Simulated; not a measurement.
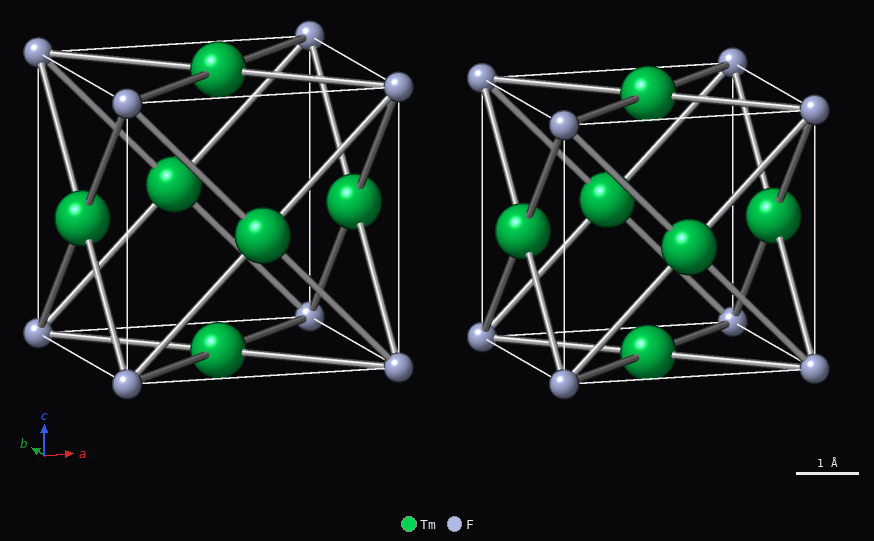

Two geometries of solid Tm3F (a generated structure, set up in Pm-3m) (coarse preliminary run), drawn at one scale. One is the start of a relaxation, the other its converged end. The picture is a ball-and-stick view of the cell of the calculation, seen slightly off an axis.

These are results of an electronic-structure code, DFT PBE, scalar-relativistic, plane waves, PAW; 4f electrons in the core of a trivalent norm-conserving potential, not measurements. (plane-wave cutoff 690 eV; k-point mesh 4 × 4 × 4; occupations gaussian; smearing width 0.1 eV; no spin polarisation; cell and atoms relaxed; force threshold 0.04 eV/Å; at most 70 steps)

### Which geometry has the lower energy?

The left one is the relaxed one. The energy falls by 0.857 eV per cell of the calculation in 4 accepted moves (6 points after the start). All forces vanish by symmetry, so only the cell relaxes. Pressure: 14.78 GPa at the start and 0.33 GPa at the end. At 2 points the geometry stayed and the basis and grid were re-selected for the new cell (energy shift of 0.112 eV per cell of the calculation at most each time). No atom moves by more than 0.005 Å relative to the cell. The volume changes by +27.3 %, with a = b = c 4.317 → 4.679 Å (+8.4 %). Some distances before and after: Tm–Tm 3.053 → 3.308 Å, F–Tm 3.053 → 3.308 Å. The space group stays Pm-3m (No. 221).

Time and hardware: the PBE cell relaxation behind this (4 atoms in its input) took 9.1 s of wall time on one thread of AMD EPYC 9R45 (Zen 5), with a peak memory of 0.42 GiB. The command was `dft run input.yaml --threads 1 --pin off --max-ram 2560MiB --backend cpu --events-out ev --progress --plain --runs-dir out`. The host was shared, so the time is rough. The program was a development build.
